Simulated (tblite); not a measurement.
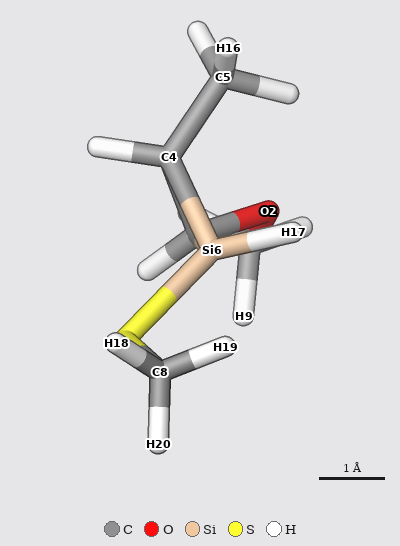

Fig. 1: The structure as given in the input (stick view, seen at an oblique angle; atoms are numbered from 1 in the order of the input).

# C₅H₁₂OSSi: geometry relaxation (part 1 of 4)

- system: C₅H₁₂OSSi
- method: GFN2-xTB geometry optimisation, gas phase (tblite 0.8.0)

What the program printed
```
step      E/eV     max force
  0    -701.84391    2.461
  1    -702.04594    0.858
  2    -702.11288    0.651
  3    -702.17678    0.587
  4    -702.20982    0.611
  5    -702.24615    0.397
  6    -702.26382    0.300
  7    -702.28133    0.294
  8    -702.29516    0.302
  9    -702.30809    0.293
 10    -702.31840    0.241
 11    -702.32616    0.185
 12    -702.33235    0.186
 13    -702.33784    0.198
 14    -702.34239    0.175
 15    -702.34593    0.129
 16    -702.34844    0.096
 17    -702.35032    0.109
 18    -702.35222    0.117
 19    -702.35454    0.125
 20    -702.35719    0.159
 21    -702.35954    0.127
 22    -702.36131    0.110
 23    -702.36299    0.127
 24    -702.36521    0.115
 25    -702.36807    0.152
 26    -702.37098    0.127
 27    -702.37337    0.124
 28    -702.37531    0.111
 29    -702.37718    0.096
 30    -702.37892    0.082
 31    -702.38025    0.090
 32    -702.38136    0.100
 33    -702.38263    0.097
 34    -702.38428    0.111
 35    -702.38627    0.126
 36    -702.38851    0.121
 37    -702.39102    0.148
 38    -702.39383    0.147
 39    -702.39684    0.141
 40    -702.39964    0.121
 41    -702.40185    0.087
 42    -702.40363    0.083
 43    -702.40512    0.092
 44    -702.40628    0.093
 45    -702.40730    0.070
 46    -702.40833    0.069
 47    -702.40938    0.081
 48    -702.41047    0.084
 49    -702.41164    0.081
 50    -702.41257    0.073
 51    -702.41375    0.067
 52    -702.41500    0.091
 53    -702.41622    0.086
 54    -702.41733    0.067
 55    -702.41843    0.070
 56    -702.41954    0.089
 57    -702.42064    0.099
 58    -702.42168    0.080
 59    -702.42278    0.078
 60    -702.42410    0.098
 61    -702.42573    0.113
 62    -702.42765    0.173
 63    -702.43023    0.136
 64    -702.43358    0.155
 65    -702.43751    0.134
 66    -702.43948    0.108
 67    -702.44122    0.106
 68    -702.44278    0.107
 69    -702.44423    0.124
 70    -702.44633    0.181
 71    -702.44814    0.118
 72    -702.45183    0.126
 73    -702.45314    0.113
 74    -702.45712    0.121
 75    -702.45983    0.104
 76    -702.46304    0.203
 77    -702.46730    0.183
 78    -702.47210    0.163
 79    -702.47871    0.131
 80    -702.48151    0.125
 81    -702.48488    0.154
 82    -702.48736    0.097
 83    -702.48957    0.094
 84    -702.49173    0.128
 85    -702.49403    0.115
 86    -702.49796    0.121
 87    -702.50223    0.121
 88    -702.50537    0.165
 89    -702.50733    0.195
 90    -702.51058    0.111
 91    -702.51332    0.114
 92    -702.51583    0.095
 93    -702.51875    0.115
 94    -702.52252    0.122
 95    -702.52597    0.172
 96    -702.53060    0.233
 97    -702.53534    0.166
 98    -702.54204    0.168
 99    -702.54585    0.185
100    -702.54944    0.167
101    -702.55304    0.135
102    -702.55667    0.116
103    -702.55905    0.118
104    -702.56132    0.086
105    -702.56257    0.080
106    -702.56388    0.087
107    -702.56543    0.132
108    -702.56728    0.113
109    -702.56871    0.140
110    -702.57022    0.075
111    -702.57146    0.057
112    -702.57281    0.064
113    -702.57342    0.048
114    -702.57391    0.042
115    -702.57417    0.029
116    -702.57435    0.031
117    -702.57447    0.028
118    -702.57458    0.019
119    -702.57468    0.020
120    -702.57476    0.016
121    -702.57484    0.021
122    -702.57493    0.024
123    -702.57504    0.027
124    -702.57519    0.026
125    -702.57540    0.027
126    -702.57568    0.032
127    -702.57598    0.040
128    -702.57627    0.043
129    -702.57654    0.041
130    -702.57682    0.035
131    -702.57711    0.028
132    -702.57734    0.026
133    -702.57751    0.029
134    -702.57762    0.018
135    -702.57771    0.020
136    -702.57779    0.020
137    -702.57786    0.024
138    -702.57793    0.026
139    -702.57800    0.023
140    -702.57810    0.018
141    -702.57822    0.024
142    -702.57839    0.028
143    -702.57858    0.022
144    -702.57874    0.022
145    -702.57882    0.019
146    -702.57889    0.016
147    -702.57896    0.015
148    -702.57901    0.012
149    -702.57905    0.011
150    -702.57907    0.012
151    -702.57910    0.012
152    -702.57913    0.013
153    -702.57918    0.017
154    -702.57923    0.016
155    -702.57929    0.021
156    -702.57936    0.025
157    -702.57945    0.021
158    -702.57954    0.021
159    -702.57961    0.020
160    -702.57964    0.011
161    -702.57967    0.006
```

Trajectory as extended XYZ (Å, eV, eV/Å), 41 of the 162 frames kept, from step=0 to step=161
```
20
Properties=species:S:1:pos:R:3:forces:R:3 step=0 energy=-701.84391
C    -2.6451   -1.4439   -1.0372   -1.3800  -0.0160  -0.0530
O    -1.7750   -0.3641   -1.1444    0.4820  -0.5650   0.0050
C    -0.8329   -0.5085   -0.0872   -1.6090  -0.2940  -0.1770
C    -0.5919    0.8214    0.6332   -0.1830   0.1400   1.9120
C    -1.2166    2.0583    0.0484   -0.8690   0.0460  -0.4820
Si    0.8712    0.1208   -0.2522    2.2800   0.4930  -0.7830
S     2.3450   -0.9597    0.8681   -0.0110  -0.5220   0.2970
C     4.0320   -0.5374    0.3217    0.3290  -0.0760  -0.1930
H    -2.0492   -2.3757   -1.1362   -0.7230   0.1490   0.0360
H    -3.1206   -1.3387   -0.0162    0.0720  -0.6890  -0.8640
H    -3.4702   -1.3854   -1.8192    1.1430  -0.0220   0.7790
H    -1.0367   -1.4074    0.5392    0.2220   0.8030  -0.3150
H    -0.7009    0.7112    1.7442    0.1450   0.3520  -0.9280
H    -2.2030    2.2563    0.5212    0.7410   0.1570  -0.0910
H    -1.4585    1.8756   -1.0211    0.3640   0.1310   0.6200
H    -0.5358    2.9207    0.1164   -0.5230  -0.2840   0.1210
H     1.3234    0.9263   -1.3849    0.0390  -0.3010   0.1380
H     4.4906    0.0411    1.1282   -0.0350  -0.1080  -0.2520
H     3.9388    0.0673   -0.5819    0.2410  -0.2090   0.1440
H     4.6304   -1.4673    0.1470   -0.7250   0.8150   0.0860
20
Properties=species:S:1:pos:R:3:forces:R:3 step=4 energy=-702.20982
C    -2.6769   -1.4525   -1.0323    0.1140   0.0230  -0.0560
O    -1.7613   -0.4067   -1.1595    0.1380   0.1330   0.0160
C    -0.8516   -0.4717   -0.0905    0.2210  -0.1830  -0.2080
C    -0.5793    0.8252    0.6578    0.0510   0.2100   0.0780
C    -1.2316    2.0433    0.0516    0.0230   0.1030   0.0170
Si    0.9291    0.1384   -0.2535    0.0550  -0.0030   0.1170
S     2.3561   -1.0078    0.8903   -0.0830  -0.0680  -0.0660
C     4.0238   -0.5247    0.3217   -0.1810   0.0440   0.0460
H    -2.1255   -2.3802   -1.1335   -0.1130  -0.6000  -0.0340
H    -3.1447   -1.3998   -0.0552   -0.3560  -0.1590   0.2580
H    -3.4234   -1.3784   -1.8029   -0.2310   0.1380  -0.3660
H    -1.0198   -1.3547    0.5250    0.1210   0.1390   0.0820
H    -0.6940    0.7401    1.7328    0.0730   0.1130   0.0330
H    -2.1754    2.2777    0.5297   -0.1330  -0.0140   0.1480
H    -1.4339    1.8740   -1.0003    0.0270  -0.1100  -0.0690
H    -0.5819    2.9047    0.1286    0.0690   0.2480   0.1050
H     1.3447    0.9163   -1.3996    0.1720  -0.1250   0.0000
H     4.4941    0.0402    1.1137    0.0590   0.1590   0.0810
H     3.9589    0.0577   -0.5835   -0.0370   0.1020  -0.1320
H     4.5874   -1.4304    0.1467    0.0120  -0.1480  -0.0500
20
Properties=species:S:1:pos:R:3:forces:R:3 step=8 energy=-702.29516
C    -2.6885   -1.4739   -1.0399   -0.0810  -0.1010  -0.0200
O    -1.7481   -0.4329   -1.1601   -0.0780  -0.2760   0.0960
C    -0.8137   -0.4649   -0.1091   -0.1280   0.0460   0.2030
C    -0.5604    0.8509    0.6602   -0.0060  -0.0110  -0.1000
C    -1.2320    2.0643    0.0599    0.0650   0.0120   0.0520
Si    0.9582    0.1550   -0.2329   -0.0940   0.0870   0.0170
S     2.3489   -1.0397    0.8860    0.0800   0.0720  -0.0760
C     4.0071   -0.5118    0.3235    0.0450  -0.0320  -0.0390
H    -2.1987   -2.4578   -1.1391   -0.1030   0.1570  -0.0580
H    -3.2036   -1.4514   -0.0632    0.0670   0.0910  -0.2420
H    -3.4208   -1.3489   -1.8411    0.1170   0.0170   0.0840
H    -0.9874   -1.3156    0.5397    0.1000  -0.1170   0.1190
H    -0.6760    0.7733    1.7382    0.0660   0.0030  -0.0660
H    -2.1807    2.2794    0.5540    0.0500  -0.0830  -0.0750
H    -1.4185    1.8593   -0.9936   -0.0340   0.1430   0.0980
H    -0.5965    2.9424    0.1510   -0.0510   0.0660  -0.0260
H     1.3931    0.8829   -1.4032    0.1870  -0.0850  -0.0050
H     4.4942    0.0614    1.1099   -0.1230  -0.0220  -0.0630
H     3.9550    0.0659   -0.5940   -0.1230  -0.0020   0.0810
H     4.5632   -1.4270    0.1411    0.0450   0.0350   0.0180
20
Properties=species:S:1:pos:R:3:forces:R:3 step=12 energy=-702.33235
C    -2.7042   -1.4991   -1.0498    0.0480   0.1000   0.0120
O    -1.7425   -0.4803   -1.1428    0.1400   0.1160  -0.0250
C    -0.8151   -0.4684   -0.0838    0.0180  -0.0730   0.0350
C    -0.5554    0.8664    0.6536   -0.0100  -0.0210   0.0660
C    -1.2243    2.0835    0.0696   -0.0770  -0.0400  -0.0420
Si    0.9583    0.1733   -0.2258    0.0110  -0.1370  -0.1250
S     2.3511   -1.0415    0.8687   -0.0800  -0.0420   0.0610
C     4.0038   -0.5115    0.3163   -0.0450   0.0190  -0.0100
H    -2.2495   -2.4891   -1.1568    0.0300  -0.0520  -0.0390
H    -3.2346   -1.4589   -0.0957   -0.0900   0.0070   0.1000
H    -3.4090   -1.3285   -1.8593   -0.0270  -0.0210  -0.0710
H    -0.9497   -1.3200    0.5780   -0.0130  -0.0090   0.0800
H    -0.6506    0.7923    1.7308    0.0410   0.0280   0.0720
H    -2.1798    2.2633    0.5564   -0.0450   0.0480   0.0370
H    -1.4183    1.8825   -0.9788    0.0020   0.1220  -0.1070
H    -0.6101    2.9790    0.1600   -0.0530  -0.0700   0.0300
H     1.4604    0.8441   -1.4034    0.0950  -0.0440  -0.0010
H     4.4718    0.0727    1.1012   -0.0060   0.0080   0.0290
H     3.9261    0.0733   -0.5905   -0.0070  -0.0010  -0.0750
H     4.5664   -1.4224    0.1395    0.0680   0.0620  -0.0280
20
Properties=species:S:1:pos:R:3:forces:R:3 step=16 energy=-702.34844
C    -2.7052   -1.4952   -1.0526   -0.0200  -0.0220  -0.0090
O    -1.7228   -0.4916   -1.1351   -0.0770  -0.0370   0.0430
C    -0.8129   -0.4802   -0.0624    0.0310  -0.0150  -0.0300
C    -0.5518    0.8675    0.6550    0.0390  -0.0010  -0.0710
C    -1.2342    2.0821    0.0685   -0.0080  -0.0010   0.0110
Si    0.9552    0.1558   -0.2427    0.0190  -0.0260   0.0420
S     2.3432   -1.0494    0.8717    0.0460  -0.0260  -0.0010
C     3.9938   -0.5076    0.3112   -0.0160   0.0180   0.0070
H    -2.2680   -2.4973   -1.1697    0.0160   0.0780   0.0540
H    -3.2560   -1.4567   -0.1031    0.0670   0.0290  -0.0600
H    -3.4015   -1.3227   -1.8739    0.0470   0.0480   0.0150
H    -0.9383   -1.3262    0.6108   -0.0840   0.0160  -0.0060
H    -0.6296    0.8068    1.7381    0.0400   0.0390  -0.0570
H    -2.1879    2.2633    0.5611   -0.0380  -0.0310  -0.0190
H    -1.4194    1.9178   -0.9899   -0.0140  -0.0350   0.0150
H    -0.6270    2.9798    0.1713    0.0180  -0.0280   0.0720
H     1.5106    0.8168   -1.4045    0.0080  -0.0640   0.0180
H     4.4566    0.0783    1.0995   -0.0340   0.0330  -0.0220
H     3.9101    0.0743   -0.5996   -0.0110  -0.0140   0.0130
H     4.5799   -1.4050    0.1336   -0.0290   0.0400  -0.0150
20
Properties=species:S:1:pos:R:3:forces:R:3 step=20 energy=-702.35719
C    -2.7075   -1.4936   -1.0562    0.0480   0.0600   0.0110
O    -1.7228   -0.4967   -1.1240    0.0790   0.1110  -0.0810
C    -0.8074   -0.4926   -0.0565   -0.0880   0.0540   0.0420
C    -0.5417    0.8678    0.6408   -0.0350  -0.0080   0.0250
C    -1.2422    2.0802    0.0689    0.0450  -0.0210  -0.0030
Si    0.9616    0.1355   -0.2435   -0.0010  -0.0100   0.0160
S     2.3476   -1.0642    0.8752   -0.0030  -0.0360   0.0160
C     3.9838   -0.4996    0.3092    0.0230   0.0080  -0.0150
H    -2.2718   -2.4918   -1.1640    0.0330  -0.0760  -0.0050
H    -3.2592   -1.4482   -0.1140   -0.0780   0.0040   0.0790
H    -3.3879   -1.3055   -1.8841   -0.0230  -0.0070  -0.0280
H    -0.9556   -1.3245    0.6300   -0.0380   0.0090  -0.0130
H    -0.6037    0.8262    1.7257    0.0330  -0.0280  -0.0280
H    -2.2021    2.2520    0.5587    0.0560  -0.0880  -0.0250
H    -1.4231    1.9303   -0.9927    0.0160  -0.0060   0.0270
H    -0.6336    2.9733    0.1990   -0.0310   0.0180   0.0020
H     1.5442    0.7795   -1.4004   -0.0090  -0.0560  -0.0210
H     4.4388    0.0943    1.0940    0.0010   0.0550   0.0010
H     3.8955    0.0739   -0.6048   -0.0470   0.0500  -0.0170
H     4.5820   -1.3854    0.1260    0.0210  -0.0340   0.0200
20
Properties=species:S:1:pos:R:3:forces:R:3 step=24 energy=-702.36521
C    -2.7010   -1.4794   -1.0571   -0.0390  -0.0290  -0.0180
O    -1.7152   -0.4817   -1.1279   -0.0630  -0.0810   0.0460
C    -0.8177   -0.4923   -0.0463    0.0580  -0.0050  -0.0390
C    -0.5350    0.8650    0.6319    0.0770   0.0270   0.0400
C    -1.2405    2.0733    0.0681    0.0090   0.0180   0.0130
Si    0.9634    0.1098   -0.2405   -0.0190  -0.0280   0.0020
S     2.3538   -1.0832    0.8818    0.0230   0.0160  -0.0200
C     3.9799   -0.4902    0.3048   -0.0290   0.0080   0.0110
H    -2.2628   -2.4842   -1.1559   -0.0390   0.1040   0.0040
H    -3.2657   -1.4332   -0.1147    0.0570   0.0300  -0.0950
H    -3.3774   -1.2953   -1.8919    0.0100  -0.0420   0.0230
H    -0.9894   -1.3208    0.6394   -0.0270   0.0370  -0.0230
H    -0.5745    0.8334    1.7145   -0.0140  -0.0410   0.1050
H    -2.2055    2.2194    0.5512   -0.0140  -0.0400   0.0360
H    -1.4212    1.9382   -0.9940    0.0780  -0.0060  -0.0350
H    -0.6443    2.9691    0.2239   -0.0260   0.0590  -0.0370
H     1.5638    0.7322   -1.4011   -0.0430  -0.0600  -0.0250
H     4.4227    0.1196    1.0865    0.0040  -0.0020  -0.0370
H     3.8723    0.0821   -0.6103   -0.0160  -0.0200   0.0270
H     4.5893   -1.3711    0.1248    0.0110   0.0560   0.0200
20
Properties=species:S:1:pos:R:3:forces:R:3 step=28 energy=-702.37531
C    -2.7010   -1.4653   -1.0635   -0.0030   0.0140  -0.0250
O    -1.7120   -0.4731   -1.1281   -0.0010   0.0690   0.0170
C    -0.8216   -0.4893   -0.0393   -0.0180  -0.0220   0.0350
C    -0.5089    0.8693    0.6360   -0.0070  -0.0290  -0.0130
C    -1.2319    2.0696    0.0719    0.0230  -0.0270   0.0420
Si    0.9670    0.0716   -0.2351    0.0240   0.0040  -0.0080
S     2.3648   -1.1083    0.8865   -0.0020   0.0050   0.0220
C     3.9691   -0.4743    0.3012   -0.0080   0.0140   0.0180
H    -2.2651   -2.4665   -1.1474    0.0260  -0.0620  -0.0110
H    -3.2741   -1.4099   -0.1322   -0.0300   0.0360   0.0350
H    -3.3662   -1.2917   -1.9052   -0.0440   0.0060  -0.0660
H    -1.0362   -1.3029    0.6481    0.0390  -0.0260   0.0580
H    -0.5386    0.8318    1.7238   -0.0350  -0.0020  -0.0670
H    -2.2073    2.1619    0.5501    0.0070   0.0480  -0.0360
H    -1.3920    1.9450   -0.9977    0.0740  -0.0170   0.0810
H    -0.6709    2.9859    0.2461   -0.0370  -0.0030  -0.0030
H     1.5791    0.6474   -1.4119   -0.0520  -0.0240  -0.0590
H     4.4037    0.1576    1.0683   -0.0070   0.0090   0.0340
H     3.8348    0.0909   -0.6137    0.0240  -0.0450  -0.0300
H     4.6022   -1.3391    0.1295    0.0250   0.0520  -0.0230
20
Properties=species:S:1:pos:R:3:forces:R:3 step=32 energy=-702.38136
C    -2.7026   -1.4537   -1.0718   -0.0040   0.0030   0.0160
O    -1.7140   -0.4577   -1.1218   -0.0080  -0.0370   0.0130
C    -0.8263   -0.4931   -0.0286   -0.0020   0.0010  -0.0030
C    -0.4936    0.8648    0.6361   -0.0270   0.0020   0.0120
C    -1.2231    2.0628    0.0817   -0.0010   0.0230  -0.0290
Si    0.9702    0.0457   -0.2351   -0.0310  -0.0070  -0.0070
S     2.3721   -1.1212    0.8945    0.0100   0.0130  -0.0020
C     3.9624   -0.4610    0.3022    0.0340   0.0060  -0.0110
H    -2.2610   -2.4571   -1.1438   -0.0300   0.0450  -0.0020
H    -3.2813   -1.3860   -0.1419   -0.0320  -0.0310  -0.0450
H    -3.3644   -1.2899   -1.9225    0.0550   0.0200   0.0250
H    -1.0581   -1.2980    0.6651    0.0300   0.0000   0.0050
H    -0.5240    0.8280    1.7211    0.0090  -0.0130   0.0430
H    -2.2085    2.1366    0.5412   -0.0070   0.0150  -0.0220
H    -1.3577    1.9454   -0.9886   -0.0010  -0.0270  -0.0540
H    -0.6922    2.9943    0.2618    0.0620  -0.0140   0.0770
H     1.5733    0.5890   -1.4330   -0.0620  -0.0210  -0.0380
H     4.3890    0.1830    1.0639   -0.0280   0.0280   0.0080
H     3.8169    0.0863   -0.6216    0.0110   0.0160  -0.0040
H     4.6178   -1.3075    0.1284    0.0210  -0.0230   0.0180
```

The GFN2-xTB geometry optimisation behind this (20 atoms in its input) needed 0.89 s of wall time on one thread of AMD EPYC 9R45, with a peak memory of 0.18 GiB. The host was shared, so the time is rough.
